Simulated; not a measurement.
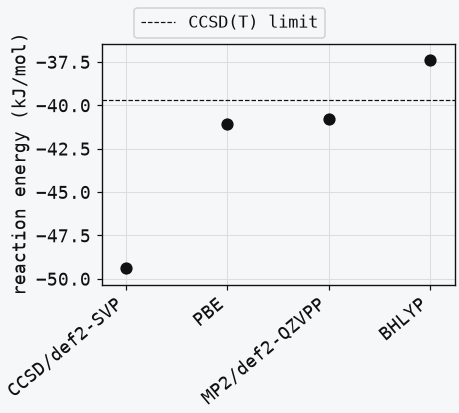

Electronic reaction energy of CH₄AlF (F[CH2][AlH2]) + SiPNH₄O (O[SiH]1NP1) → CH₄AlFO ([OH][AlH][CH2]F) + SiPNH₄ (N1[SiH2]P1) (SMILES in brackets) at several levels (functionals in def2-TZVPP unless a basis is named), isolated molecules at PBE0-D4 triple-zeta geometries, minima by their frequencies, no zero-point or thermal terms. The line is frozen-core CCSD(T) at the basis limit (MP2 extrapolated from triple and quadruple zeta, plus CCSD(T) less MP2 in a smaller set). The distance of CCSD/def2-SVP and MP2/def2-QZVPP to the limit includes basis error.

Which level comes closest to the line (CCSD(T) limit), and which misses most?

Closest MP2/def2-QZVPP (−40.8 kJ/mol), against −39.7 kJ/mol; farthest CCSD/def2-SVP (−49.4 kJ/mol).

What do zero-point energy and temperature add?

Zero-point change 2.8 kJ/mol; at 298.15 K and 1 bar the CCSD(T) limit plus thermal terms gives an enthalpy of reaction of −37.3 and a free energy of −38.4 kJ/mol (harmonic PBE0-D4 modes, ideal gas).

Caveats: one conformer of each flexible molecule.
